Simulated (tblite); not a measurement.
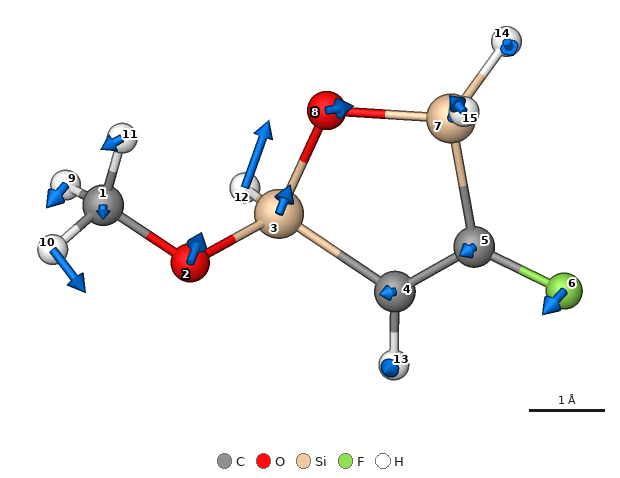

A relaxation of C3H7FO2Si2. The starting structure is drawn; blue arrows show the displacements, magnified 3 times. The two geometries are superimposed by the best rigid fit.

The picture is a ball-and-stick view, seen at a tilt.

All numbers below come from tblite 0.8.0, GFN2-xTB geometry optimisation, gas phase. 

> What happened in the run?

The atom that moves furthest after the best rigid fit is H12 (0.33 Å). Largest moves by element: H 0.33 Å, O 0.19 Å, F 0.17 Å, Si 0.15 Å, C 0.09 Å. Among the contacts that change: Si7–O8 1.727 → 1.635 Å, Si3–O8 1.721 → 1.648 Å, O2–Si3 1.652 → 1.611 Å, C1–O2 1.427 → 1.401 Å. Among the angles between lasting bonds that change: C1–O2–Si3 118.3° → 128.7°, Si3–C4–H13 120.2° → 126.9°, O2–Si3–C4 112.8° → 107.2°. After 61 geometry steps the energy has fallen by 7.18 kcal/mol.

Time and hardware: the GFN2-xTB geometry optimisation behind this (15 atoms in its input) took 0.47 s on one thread of Arm Neoverse V1, with a peak memory of 0.18 GiB. The host was shared, so the time is rough.
